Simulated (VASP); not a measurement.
# NO on Al(100): which site?, part 3 of 8

Aim: adsorption energies of NO on the high-symmetry sites of Al(100), at a coverage of 1/4.

VASP 6.6.1, plane waves and PAW; the level of theory is named at each step.

So far. Step 3 (The bulk reference, job self-consistent run, k-mesh …): The run ends at a pressure of -0.03 GPa. Step 4 (Surface relaxation): The run ended after 9 ionic steps, 0.058 eV below its first step, once the forces on the free atoms met EDIFFG = -0.03.

## Step 5: Potential and states of the slab

Level of this step: PBE; plane waves and PAW (Al) (VASP).

A static run writes the electrostatic potential without exchange and correlation (LVHAR), which is flat in the vacuum and gives the level to count from. The dipole correction cancels the field that unlike faces would set up across the vacuum.

INCAR reads:

```
SYSTEM = Al
PREC = Normal
ENCUT = 440
EDIFF = 1E-06
NELM = 120
ISMEAR = 1
SIGMA = 0.15
LREAL = Auto
ALGO = Fast
GGA = PE
NBANDS = 40
LORBIT = 11
LWAVE = .FALSE.
LCHARG = .FALSE.
KPAR = 2
NCORE = 2
LASPH = .TRUE.
IDIPOL = 3
LDIPOL = .TRUE.
DIPOL = 0.5 0.5 0.498
LVHAR = .TRUE.
LVACPOTAV = .TRUE.
NEDOS = 1500
```

POSCAR reads:

```
Al
1.0
    5.7133105993      0.0000000000      0.0000000000
    0.0000000000      5.7133105993      0.0000000000
    0.0000000000      0.0000000000     21.0598810017
Al
16
Selective dynamics
Direct
    0.2500000000      0.2500000000      0.3561273700  F F F
    0.7500000000      0.2500000000      0.3561273700  F F F
    0.2500000000      0.7500000000      0.3561273700  F F F
    0.7500000000      0.7500000000      0.3561273700  F F F
    0.0000000000      0.0000000000      0.4520424600  F F F
    0.5000000000      0.0000000000      0.4520424600  F F F
    0.0000000000      0.5000000000      0.4520424600  F F F
    0.5000000000      0.5000000000      0.4520424600  F F F
    0.2500000000      0.2500000000      0.5437060818  T T T
    0.7500000000      0.2500000000      0.5437060818  T T T
    0.2500000000      0.7500000000      0.5437060818  T T T
    0.7500000000      0.7500000000      0.5437060818  T T T
    0.0000000000      0.0000000000      0.6418615370  T T T
    0.5000000000      0.0000000000      0.6418615370  T T T
    0.0000000000      0.5000000000      0.6418615370  T T T
    0.5000000000      0.5000000000      0.6418615370  T T T
```

KPOINTS reads:

```
Automatic mesh
0
Gamma
4 4 1
0 0 0
```

The projector-augmented-wave data sets are Al (PBE family, release 64).

Launch:

```console
> mpirun -np 4 vasp_std
```

The program printed:

```text
[... set-up lines as in an earlier step ...]
 entering main loop
       N       E                     dE             d eps       ncg     rms          rms(c)
DAV:   1     0.134740355268E+03    0.13474E+03   -0.13160E+04   480   0.753E+02
DAV:   2    -0.478937045357E+02   -0.18263E+03   -0.17031E+03   632   0.139E+02
DAV:   3    -0.582121738757E+02   -0.10318E+02   -0.98761E+01   624   0.314E+01
DAV:   4    -0.586250555543E+02   -0.41288E+00   -0.41149E+00   728   0.747E+00
DAV:   5    -0.586485374104E+02   -0.23482E-01   -0.23479E-01   760   0.174E+00    0.574E+00
RMM:   6    -0.563452786281E+02    0.23033E+01   -0.43733E+00   502   0.221E+00    0.311E+00
RMM:   7    -0.561824852451E+02    0.16279E+00   -0.77004E-01   551   0.184E+00    0.164E+00
RMM:   8    -0.562372599316E+02   -0.54775E-01   -0.26603E-01   626   0.106E+00    0.139E+00
RMM:   9    -0.559873293065E+02    0.24993E+00   -0.16212E-01   597   0.869E-01    0.374E-01
RMM:  10    -0.559847116781E+02    0.26176E-02   -0.55147E-02   614   0.525E-01    0.173E-01
RMM:  11    -0.559844179167E+02    0.29376E-03   -0.81508E-03   603   0.266E-01    0.797E-02
RMM:  12    -0.559853389515E+02   -0.92103E-03   -0.45893E-03   579   0.178E-01    0.355E-02
RMM:  13    -0.559859653242E+02   -0.62637E-03   -0.13038E-03   667   0.103E-01    0.291E-02
RMM:  14    -0.559864090077E+02   -0.44368E-03   -0.39393E-04   589   0.549E-02    0.163E-02
RMM:  15    -0.559867379239E+02   -0.32892E-03   -0.12537E-04   609   0.349E-02    0.972E-03
RMM:  16    -0.559869686596E+02   -0.23074E-03   -0.49970E-05   575   0.210E-02    0.538E-03
RMM:  17    -0.559871059056E+02   -0.13725E-03   -0.53986E-05   541   0.151E-02    0.386E-03
RMM:  18    -0.559873617576E+02   -0.25585E-03   -0.22367E-05   508   0.105E-02    0.190E-03
RMM:  19    -0.559874965352E+02   -0.13478E-03   -0.23052E-05   496   0.853E-03    0.108E-03
RMM:  20    -0.559875110702E+02   -0.14535E-04   -0.17507E-06   389   0.468E-03    0.181E-03
RMM:  21    -0.559875138527E+02   -0.27825E-05   -0.57504E-07   313   0.317E-03    0.173E-03
RMM:  22    -0.559875177155E+02   -0.38628E-05   -0.50383E-07   302   0.250E-03    0.714E-04
RMM:  23    -0.559875179863E+02   -0.27087E-06   -0.14089E-07   242   0.192E-03
 -----------------------------------------------------------------------------
|                                                                             |
|           W    W    AA    RRRRR   N    N  II  N    N   GGGG   !!!           |
|           W    W   A  A   R    R  NN   N  II  NN   N  G    G  !!!           |
|           W    W  A    A  R    R  N N  N  II  N N  N  G       !!!           |
|           W WW W  AAAAAA  RRRRR   N  N N  II  N  N N  G  GGG   !            |
|           WW  WW  A    A  R   R   N   NN  II  N   NN  G    G                |
|           W    W  A    A  R    R  N    N  II  N    N   GGGG   !!!           |
|                                                                             |
|     Did not find any points to average over, which means that no vacuum     |
|     field-free region was found. Please increase the size of  your cell     |
|     in the dimension of the dipole correction to obtain accurate            |
|     workfunction values.                                                    |
|                                                                             |
 -----------------------------------------------------------------------------

   1 F= -.55987518E+02 E0= -.55984569E+02  d E =-.884659E-02
```

Run time: 35 s. Hardware: 4 MPI ranks of Intel Xeon Platinum 8259CL at 2.50GHz (Skylake/Cascade Lake), shared host; peak memory 0.92 GiB.

From OUTCAR (step 5):

```text
   NELECT =      48.0000    total number of electrons

 dipolmoment           0.000000      0.000000     -0.002488 electrons x Angstroem

 E-fermi :   0.5731

 k-point     1 :       0.0000    0.0000    0.0000
  band No.  band energies     occupation
    ...
     23      -0.6070      2.00000
     24       0.5936      0.77182
     25       0.5936      0.77182
     26       0.6089      0.60907
     27       0.6089      0.60907
     28       0.8606     -0.02075
     29       0.8966     -0.00933
     30       1.3115     -0.00000
     31       1.3115     -0.00000
     32       2.0614     -0.00000
    ...

  Total       -4.5907004     -4.5907004      1.0637456      0.0000000     -0.0000000      0.0000000
  in kB      -10.6993637    -10.6993637      2.4792297      0.0000000     -0.0000000      0.0000000
  external PRESSURE =      -6.3064992 kB  Pullay stress =       0.0000000 kB

 POSITION                                       TOTAL-FORCE (eV/Angst)
 -----------------------------------------------------------------------------------
      1.42833      1.42833      7.50000         0.000000     -0.000000     -0.095592
      4.28498      1.42833      7.50000         0.000000     -0.000000     -0.095592
      1.42833      4.28498      7.50000         0.000000     -0.000000     -0.095592
      4.28498      4.28498      7.50000         0.000000     -0.000000     -0.095592
      0.00000      0.00000      9.51996        -0.000000     -0.000000      0.075523
      2.85666      0.00000      9.51996         0.000000      0.000000      0.075523
      0.00000      2.85666      9.51996        -0.000000      0.000000      0.075523
      2.85666      2.85666      9.51996        -0.000000     -0.000000      0.075523
      1.42833      1.42833     11.45039        -0.000000      0.000000      0.009010
      4.28498      1.42833     11.45039         0.000000      0.000000      0.009010
      1.42833      4.28498     11.45039        -0.000000      0.000000      0.009010
      4.28498      4.28498     11.45039         0.000000     -0.000000      0.009010
      0.00000      0.00000     13.51753         0.000000     -0.000000      0.011058
      2.85666      0.00000     13.51753        -0.000000     -0.000000      0.011058
      0.00000      2.85666     13.51753         0.000000     -0.000000      0.011058
      2.85666      2.85666     13.51753         0.000000     -0.000000      0.011058
 -----------------------------------------------------------------------------------
    total drift:                               -0.000000      0.000000      0.012221

  FREE ENERGIE OF THE ION-ELECTRON SYSTEM (eV)
  ---------------------------------------------------
  free  energy   TOTEN  =       -55.9875179863 eV

  energy  without entropy=      -55.9786713987  energy(sigma->0) =      -55.98456912

 vacuum level on the upper side and lower side of the slab         4.732         4.745

[... 8 parts as in an earlier step ...]

[... 9 further parts left out ...]
```

Numbers from this step:

```yaml
electronic_cycles: 23
fermi_energy: 0.5731 eV
dipole_moment: 0, 0, -0.002488 e·Å
vacuum_levels: 4.732, 4.745 eV
work_functions_of_the_upper_and_lower_face: 4.159, 4.172 eV
```

The planar average of the electrostatic potential oscillates, so the rows of the table below give means over windows of 1 Å about each position, cut where the curve ends. Its maxima inside the range that stand out by 2 % of the span (Å: eV): 8.5: -2.14, 10.5: -2.53, 12.5: -1.83. Its minima: 7.5: -15.2, 9.6: -15.3, 11.4: -15.3, 13.6: -15.2.

Zero at the Fermi level. Planar average of the electrostatic potential against height; means over each step:

```csv
height (Å),planar average of the electrostatic potential (eV)
0,4.17
1,4.17
2,4.17
3,4.17
4,4.16
5,4.05
6,2.73
7,-7.36
8,-8.03
9,-7.89
10,-8.43
11,-8.81
12,-7.40
13,-7.71
14,-7.62
15,2.66
16,4.03
17,4.15
18,4.16
19,4.16
20,4.16
```

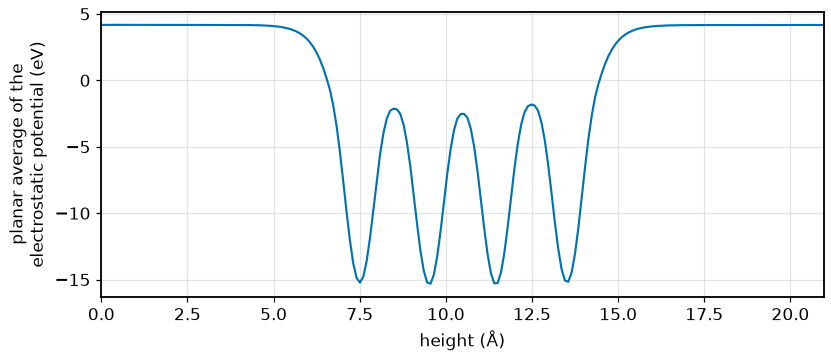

Planar average of the electrostatic potential, plotted against height.

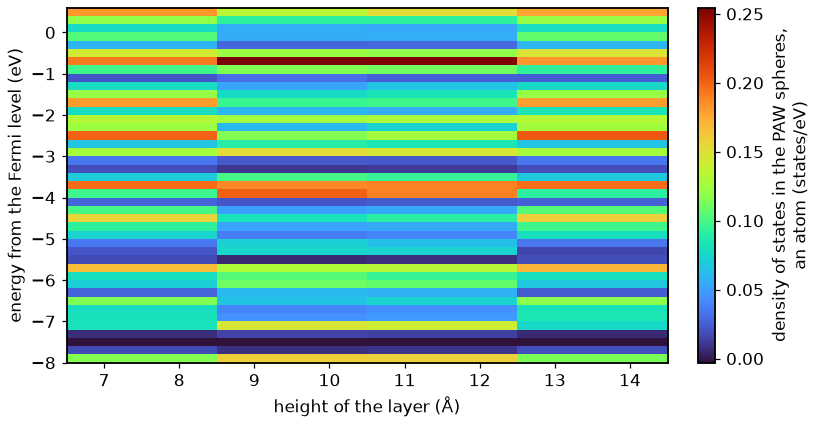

Density of states in the PAW spheres, an atom over height of the layer and energy from the Fermi level.

Force by atom:

```csv
atom,x (eV/Å),y (eV/Å),z (eV/Å),size
Al1,0.0000,0.0000,-0.0956,0.0956
Al2,0.0000,0.0000,-0.0956,0.0956
Al3,0.0000,0.0000,-0.0956,0.0956
Al4,0.0000,0.0000,-0.0956,0.0956
Al5,0.0000,0.0000,0.0755,0.0755
Al6,0.0000,0.0000,0.0755,0.0755
Al7,0.0000,0.0000,0.0755,0.0755
Al8,0.0000,0.0000,0.0755,0.0755
Al9,0.0000,0.0000,0.0090,0.0090
Al10,0.0000,0.0000,0.0090,0.0090
Al11,0.0000,0.0000,0.0090,0.0090
Al12,0.0000,0.0000,0.0090,0.0090
Al13,0.0000,0.0000,0.0111,0.0111
Al14,0.0000,0.0000,0.0111,0.0111
Al15,0.0000,0.0000,0.0111,0.0111
Al16,0.0000,0.0000,0.0111,0.0111
```

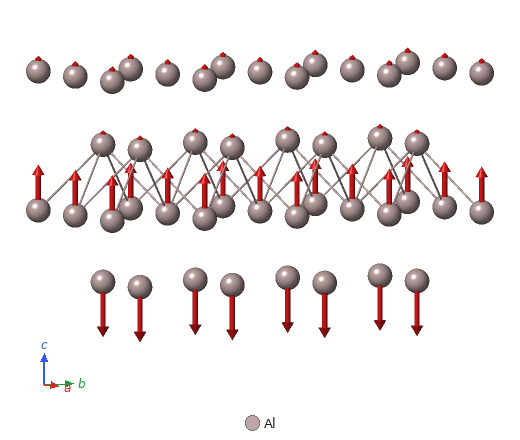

Force as arrows, the longest 0.0956 eV/Å. 1×2×1 cells are drawn. Some periodic images of atoms are drawn too.

The map of layer states is cut here 0.5 eV above the Fermi level, so it leaves out the states above that.

The vacuum level lies 4.16 eV above the Fermi level at the upper face; both faces agree, as the slab has next to no dipole.

The program found no field-free point at its default tolerance, but its printed level agrees with the flat part of the planar average.

On this mesh the fine structure of the density of states is sampling noise, and high empty states may be cut by the number of bands.

[end of part 3 of 8]

[Lines on the potential files, build, host, timing and source positions are cut from VASP's logs without a mark.]

[Logs are printed without paths, hosts, clocks, repeated set-up lines and the standing remarks that a program may print on its own settings, such as how far it seeks lower states.]

[Hosts, paths, dates, database ids (printed as entryN), source tags and the programs' standing remarks are cut or masked in the printed files.]

[Runs that stopped without an error message from VASP are left out.]

[In band tables of VASP the shares of atoms and orbitals are scaled to a sum of 1 inside the atoms' spheres.]
